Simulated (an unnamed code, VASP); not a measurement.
## Ni (Ni(111)): VASP beside the unnamed code

Aim: how closely do two programs agree when they are given the same cell, functional and k mesh? Valence electrons are named where the data sets of a main pair hold unlike numbers.

Calculated with the unnamed code; plane waves, with VASP 6.6.1 beside it; band structure at PBE.

### Step 1. Starting point

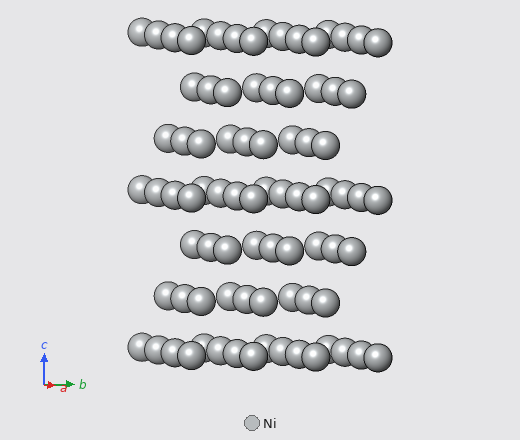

The starting structure, seen from the side, with the c axis up (nickel light grey). 3×3×1 cells are drawn. Some periodic images of atoms are drawn too.

The cell holds 7 atoms: 7 Ni. Its edges and angles: a = 2.489 Å, b = 2.489 Å, c = 30.194 Å, α = 90.0°, β = 90.0°, γ = 60.0°. Vacuum lies along c.

Coordinates:

```
Ni
1.0
     2.48902    0.00000    0.00000
     1.24451    2.15555    0.00000
     0.00000    0.00000   30.19364
Ni
7
Direct
  0.00000 0.00000 0.29808
  0.33333 0.33333 0.36538
  0.66667 0.66667 0.43269
  0.00000 0.00000 0.50000
  0.33333 0.33333 0.56731
  0.66667 0.66667 0.63462
  0.00000 0.00000 0.70192
```

### Step 2. VASP: band structure, PBE

With cell and atoms fixed, the geometry can't cause a difference; cores, projectors, grids and the points listed under the comparison can.

Lines of VASP's logs that name or quote its potential files are left out.

The input, INCAR:

```
SYSTEM = Ni
PREC = Normal
ENCUT = 300
EDIFF = 1E-06
NELM = 120
ISMEAR = -1
SIGMA = 0.1
LREAL = .FALSE.
ALGO = Fast
GGA = PE
NBANDS = 57
ISPIN = 2
MAGMOM = 1 1 1 1 1 1 1
LMAXMIX = 4
LORBIT = 11
LWAVE = .FALSE.
LCHARG = .TRUE.
IDIPOL = 3
LDIPOL = .TRUE.
DIPOL = 0.5 0.5 0.5
LVHAR = .TRUE.
LVACPOTAV = .TRUE.
LELF = .TRUE.
NEDOS = 1500
```

The input, POSCAR:

```
Ni
1.0
    2.4890158698      0.0000000000      0.0000000000
    1.2445079349      2.1555509736      0.0000000000
    0.0000000000      0.0000000000     30.1936376853
Ni
7
Direct
    0.0000000000      0.0000000000      0.2980760415
    0.3333333333      0.3333333333      0.3653840277
    0.6666666667      0.6666666667      0.4326920138
    0.0000000000      0.0000000000      0.5000000000
    0.3333333333      0.3333333333      0.5673079862
    0.6666666667      0.6666666667      0.6346159723
    0.0000000000      0.0000000000      0.7019239585
```

The input, KPOINTS:

```
Automatic mesh
0
Gamma
21 21 1
0 0 0
```

The input, KPOINTS_OPT:

```
Line mode
14
Line-mode
Reciprocal
  0.00000000   0.00000000   0.00000000 GAMMA
  0.00000000  -0.50000000   0.00000000 M

  0.00000000  -0.50000000   0.00000000 M
  0.33333333  -0.33333333   0.00000000 K

  0.33333333  -0.33333333   0.00000000 K
  0.00000000   0.00000000   0.00000000 GAMMA
```

Potentials, in the order of the species: Ni (PBE family, release 64).

Started as:

```sh
$ mpirun -np 2 vasp_std
```

Numbers of over 12 decimals in the logs are rounded to 6 here.

Log:

```text
[banner, memory and clock lines left out]
running    2 mpi-ranks, on    1 nodes
 distrk:  each k-point on    2 cores,    1 groups
 distr:  one band on    1 cores,    2 groups

 POSCAR found type information on POSCAR Ni
 POSCAR found :  1 types and       7 ions
 LDA part: xc-table for (Slater+PW92), standard interpolation
|                                                                             |
|           W    W    AA    RRRRR   N    N  II  N    N   GGGG   !!!           |
|           W    W   A  A   R    R  NN   N  II  NN   N  G    G  !!!           |
|           W    W  A    A  R    R  N N  N  II  N N  N  G       !!!           |
|           W WW W  AAAAAA  RRRRR   N  N N  II  N  N N  G  GGG   !            |
|           WW  WW  A    A  R   R   N   NN  II  N   NN  G    G                |
|           W    W  A    A  R    R  N    N  II  N    N   GGGG   !!!           |
|                                                                             |
|     The number of bands has been changed from the values supplied in        |
|     The orbitals not found in the WAVECAR file will be initialized with     |
|     random numbers, which is usually adequate. For correlated               |
|     calculations, however, you should redo the groundstate calculation.     |
|     I found NBANDS = 57. Now, NBANDS = 58.                                  |
|                                                                             |

 POSCAR, INCAR and KPOINTS ok, starting setup
 FFT: planning ... GRIDC
 FFT: planning ... GRID_SOFT
 FFT: planning ... GRID
 WAVECAR not read
 entering main loop
       N       E                     dE             d eps       ncg     rms          rms(c)
DAV:   1     0.421564121700E+03    0.42156E+03   -0.22282E+04 11240   0.964E+02
DAV:   2    -0.512592876305E+01   -0.42669E+03   -0.39696E+03 11252   0.253E+02
DAV:   3    -0.433438632504E+02   -0.38218E+02   -0.35674E+02 12288   0.971E+01
DAV:   4    -0.440577136381E+02   -0.71385E+00   -0.71229E+00 12338   0.156E+01
DAV:   5    -0.440748083413E+02   -0.17095E-01   -0.17094E-01 16620   0.153E+00    0.256E+01
RMM:   6    -0.488090058317E+02   -0.47342E+01   -0.49740E+01 13247   0.480E+01    0.365E+01
RMM:   7    -0.591429082106E+02   -0.10334E+02   -0.10778E+01 13442   0.190E+01    0.452E+01
RMM:   8    -0.465804350718E+02    0.12562E+02   -0.43587E+00 12522   0.137E+01    0.381E+01
RMM:   9    -0.382235077540E+02    0.83569E+01   -0.29666E+00 12908   0.112E+01    0.187E+01
RMM:  10    -0.410063994832E+02   -0.27829E+01   -0.39471E+00 13556   0.121E+01    0.299E+01
RMM:  11    -0.407717138904E+02    0.23469E+00   -0.23641E+00 13390   0.101E+01    0.294E+01
RMM:  12    -0.357490415706E+02    0.50227E+01   -0.65362E-01 12769   0.540E+00    0.691E+00
RMM:  13    -0.359760409168E+02   -0.22700E+00   -0.89071E-02 12719   0.153E+00    0.491E+00
RMM:  14    -0.359596366391E+02    0.16404E-01   -0.74017E-02 12697   0.139E+00    0.329E+00
[...]
RMM:  35    -0.372615791964E+02   -0.12489E-02   -0.15651E-05 13796   0.203E-02    0.498E-02
RMM:  36    -0.372621108873E+02   -0.53169E-03   -0.77169E-06 13295   0.152E-02    0.153E-02
RMM:  37    -0.372621978349E+02   -0.86948E-04   -0.32010E-06 11410   0.897E-03    0.266E-03
RMM:  38    -0.372622134615E+02   -0.15627E-04   -0.87040E-07  9937   0.471E-03    0.517E-03
RMM:  39    -0.372622215773E+02   -0.81158E-05   -0.37102E-07  9762   0.338E-03    0.357E-03
RMM:  40    -0.372622263569E+02   -0.47796E-05   -0.20949E-07  9713   0.254E-03    0.384E-03
RMM:  41    -0.372622295659E+02   -0.32090E-05   -0.12769E-07  9712   0.191E-03    0.195E-03
RMM:  42    -0.372622300995E+02   -0.53354E-06   -0.50134E-08  8773   0.123E-03
|                                                                             |
|           W    W    AA    RRRRR   N    N  II  N    N   GGGG   !!!           |
|           W    W   A  A   R    R  NN   N  II  NN   N  G    G  !!!           |
|           W    W  A    A  R    R  N N  N  II  N N  N  G       !!!           |
|           W WW W  AAAAAA  RRRRR   N  N N  II  N  N N  G  GGG   !            |
|           WW  WW  A    A  R   R   N   NN  II  N   NN  G    G                |
|           W    W  A    A  R    R  N    N  II  N    N   GGGG   !!!           |
|                                                                             |
|     Did not find any points to average over, which means that no vacuum     |
|     field-free region was found. Please increase the size of  your cell     |
|     in the dimension of the dipole correction to obtain accurate            |
|     workfunction values.                                                    |
|                                                                             |

   1 F= -.37262230E+02 E0= -.37059193E+02  d E =-.406074E+00  mag=     4.4260
 Start KPOINTS_OPT (optional k-point list driver)
k-point batch [1-42\42]
       N       E                     dE             ncg
DAV:   1     0.174322442219E+05   -0.54463E+05     9808
DAV:   2     0.398701578625E+03   -0.17034E+05     9858
DAV:   3    -0.106862044050E+04   -0.14673E+04    10680
DAV:   4    -0.109606862456E+04   -0.27448E+02    10790
DAV:   5    -0.109682251882E+04   -0.75389E+00    14408
DAV:   6    -0.109682808025E+04   -0.55614E-02    11340
DAV:   7    -0.109682828686E+04   -0.20661E-03    14460
DAV:   8    -0.109682828870E+04   -0.18434E-05     7240
DAV:   9    -0.109682828895E+04   -0.24928E-06     6654
|                                                                             |
|           W    W    AA    RRRRR   N    N  II  N    N   GGGG   !!!           |
|           W    W   A  A   R    R  NN   N  II  NN   N  G    G  !!!           |
|           W    W  A    A  R    R  N N  N  II  N N  N  G       !!!           |
|           W WW W  AAAAAA  RRRRR   N  N N  II  N  N N  G  GGG   !            |
|           WW  WW  A    A  R   R   N   NN  II  N   NN  G    G                |
|           W    W  A    A  R    R  N    N  II  N    N   GGGG   !!!           |
|                                                                             |
|     Did not find any points to average over, which means that no vacuum     |
|     field-free region was found. Please increase the size of  your cell     |
|     in the dimension of the dipole correction to obtain accurate            |
|     workfunction values.                                                    |
|                                                                             |
```

OUTCAR, selected parts (step 2):

```text
ion  position               nearest neighbor table
   1  0.000  0.000  0.298-   2 2.49   2 2.49   2 2.49
   2  0.333  0.333  0.365-   3 2.49   3 2.49   3 2.49   1 2.49   1 2.49   1 2.49
   3  0.667  0.667  0.433-   2 2.49   2 2.49   2 2.49   4 2.49   4 2.49   4 2.49
   4  0.000  0.000  0.500-   3 2.49   5 2.49   3 2.49   5 2.49   3 2.49   5 2.49
   5  0.333  0.333  0.567-   6 2.49   6 2.49   6 2.49   4 2.49   4 2.49   4 2.49
   6  0.667  0.667  0.635-   5 2.49   5 2.49   5 2.49   7 2.49   7 2.49   7 2.49
   7  0.000  0.000  0.702-   6 2.49   6 2.49   6 2.49

  LATTYP: Found a hexagonal cell.
 ALAT       =     2.4890158697
 C/A-ratio  =    12.1307533843

 Subroutine GETGRP returns: Found 12 space group operations
 (whereof 12 operations were pure point group operations)

The static configuration has the point symmetry D_3d.

 Found     48 irreducible k-points:

   k-points           NKPTS =     48   k-points in BZ     NKDIM =     48   number of bands    NBANDS=     58

   dimension x,y,z NGX =    12 NGY =   12 NGZ =  128
   dimension x,y,z NGXF=    24 NGYF=   24 NGZF=  256

   ENCUT  =  300.0 eV  22.05 Ry    4.70 a.u.   3.52  3.52 42.64*2*pi/ulx,y,z

   NELECT =      70.0000    total number of electrons

 k-points in reciprocal lattice and weights: Automatic mesh
   0.00000000  0.00000000  0.00000000       0.002
   0.04761905  0.00000000  0.00000000       0.014
   0.09523810  0.00000000  0.00000000       0.014
   0.14285714 -0.00000000  0.00000000       0.014
   0.19047619  0.00000000  0.00000000       0.014
   0.23809524  0.00000000  0.00000000       0.014
   0.28571429 -0.00000000  0.00000000       0.014
   0.33333333 -0.00000000  0.00000000       0.014
   0.38095238  0.00000000  0.00000000       0.014
[...]
-0.38095238  0.28571429  0.00000000       0.027
  -0.33333333  0.33333333  0.00000000       0.005

 dipolmoment           0.000000      0.000000      0.000000 electrons x Angstroem

 average (electrostatic) potential at core
       1 -89.3682       2 -89.6094       3 -89.5984       4 -89.5839       5 -89.5984
       6 -89.6094       7 -89.3682

 E-fermi :   1.7733

 spin component 1
 k-point     1 :       0.0000    0.0000    0.0000
  band No.  band energies     occupation
    ...
     38       1.1007      0.99880
     39       1.1007      0.99880
     40       1.1745      0.99750
     41       1.1745      0.99750
     42       1.5669      0.88738
     43       1.9076      0.20705
     44       6.3804      0.00000
     45       6.5865      0.00000
     46       7.1381      0.00000
     47       8.0942      0.00000
    ...

 k-point     2 :       0.0476    0.0000    0.0000
  band No.  band energies     occupation
    ...
     37       0.9144      0.99981
     38       0.9480      0.99974
     39       1.1017      0.99879
     40       1.1768      0.99744
     41       1.1938      0.99696
     42       1.8863      0.24405
     43       2.2576      0.00782
     44       6.4505      0.00000
     45       6.6590      0.00000
     46       7.2021      0.00000
    ...

 k-point     3 :       0.0952    0.0000    0.0000
  band No.  band energies     occupation
    ...
     37       0.9506      0.99973
     38       1.0198      0.99947
     39       1.1043      0.99876
     40       1.1830      0.99727
     41       1.5709      0.88332
     42       2.4216      0.00153
     43       2.9064      0.00001
     44       6.6596      0.00000
     45       6.8764      0.00000
     46       7.3920      0.00000
    ...

 k-point     4 :       0.1429   -0.0000    0.0000
  band No.  band energies     occupation
    ...
     36       0.7920      0.99995
     37       0.9529      0.99973
     38       1.1079      0.99871
     39       1.1922      0.99701
     40       1.2710      0.99346
     41       2.0123      0.08393
     42       3.0278      0.00000
     43       3.6663      0.00000
     44       7.0030      0.00000
     45       7.2385      0.00000
    ...

 k-point     5 :       0.1905    0.0000    0.0000
  band No.  band energies     occupation
    ...
     36       0.9330      0.99978
     37       0.9542      0.99972
     38       1.1115      0.99867
     39       1.2030      0.99667
     40       1.5621      0.89206
     41       2.4919      0.00076
     42       3.6861      0.00000
     43       4.5060      0.00000
     44       7.4704      0.00000
     45       7.7447      0.00000
    ...

 k-point     6 :       0.2381    0.0000    0.0000
  band No.  band energies     occupation
    ...
     35       0.7959      0.99994
     36       0.9566      0.99972
     37       1.1011      0.99880
     38       1.1145      0.99862
     39       1.2137      0.99630
     40       1.8908      0.23594
     41       3.0135      0.00000
     42       4.3903      0.00000
     43       5.4142      0.00000
     44       8.0422      0.00000
    ...

  Total       -1.8493843     -1.8493843     -0.7805688      0.0000000      0.0000000      0.0000000
  in kB      -18.2909532    -18.2909532     -7.7200542      0.0000000      0.0000000      0.0000000
  external PRESSURE =     -14.7673202 kB  Pullay stress =       0.0000000 kB

  energy-cutoff  :      300.00
  volume of cell :      161.99
      direct lattice vectors                 reciprocal lattice vectors
     2.489015870  0.000000000  0.000000000     0.401765217 -0.231959256  0.000000000
     1.244507935  2.155550974  0.000000000     0.000000000  0.463918512  0.000000000
     0.000000000  0.000000000 30.193637685     0.000000000  0.000000000  0.033119560

 POSITION                                       TOTAL-FORCE (eV/Angst)
 -----------------------------------------------------------------------------------
      0.00000      0.00000      9.00000         0.000000      0.000000      0.134055
      1.24451      0.71852     11.03227         0.000000     -0.000000     -0.123728
      2.48902      1.43703     13.06455        -0.000000     -0.000000     -0.021080
      0.00000      0.00000     15.09682         0.000000     -0.000000      0.000000
      1.24451      0.71852     17.12909        -0.000000      0.000000      0.021080
      2.48902      1.43703     19.16136        -0.000000     -0.000000      0.123728
      0.00000      0.00000     21.19364        -0.000000      0.000000     -0.134055
 -----------------------------------------------------------------------------------
    total drift:                                0.000000      0.000000      0.000000

  FREE ENERGIE OF THE ION-ELECTRON SYSTEM (eV)
  ---------------------------------------------------
  free  energy   TOTEN  =       -37.2622300995 eV

  energy  without entropy=      -36.8561564307  energy(sigma->0) =      -37.05919327

 total charge
# of ion       s       p       d       tot
------------------------------------------
    1        0.488   0.380   8.291   9.159
    2        0.492   0.493   8.302   9.287
    3        0.497   0.495   8.303   9.295
    4        0.497   0.496   8.303   9.296
    5        0.497   0.495   8.303   9.295
    6        0.492   0.493   8.302   9.287
    7        0.488   0.380   8.291   9.159
--------------------------------------------------
tot          3.453   3.232  58.094  64.779

 magnetization (x)
# of ion       s       p       d       tot
------------------------------------------
    1       -0.005  -0.024   0.700   0.671
    2       -0.007  -0.025   0.696   0.664
    3       -0.006  -0.024   0.653   0.623
    4       -0.007  -0.024   0.647   0.616
    5       -0.006  -0.024   0.653   0.623
    6       -0.007  -0.025   0.696   0.664
    7       -0.005  -0.024   0.700   0.671
--------------------------------------------------
tot         -0.043  -0.170   4.745   4.532

[... 6 further parts left out ...]
```

The magnetic state follows from one typed start and may not be the lowest. With spin, VASP writes an ELF for each channel. LASPH is off, so gradient terms of the non-spherical density inside the spheres are left out; for open d or f shells this can shift gaps and moments.

(Part 1 of 2 ends here.)

[Lines on the potential files, build, host, timing and source positions are cut from VASP's logs without a mark.]

[Logs are printed without paths, hosts, clocks, repeated set-up lines and the standing remarks that a program may print on its own settings, such as how far it seeks lower states.]

[Hosts, paths, dates, database ids (printed as entryN), source tags and the programs' standing remarks are cut or masked in the printed files.]
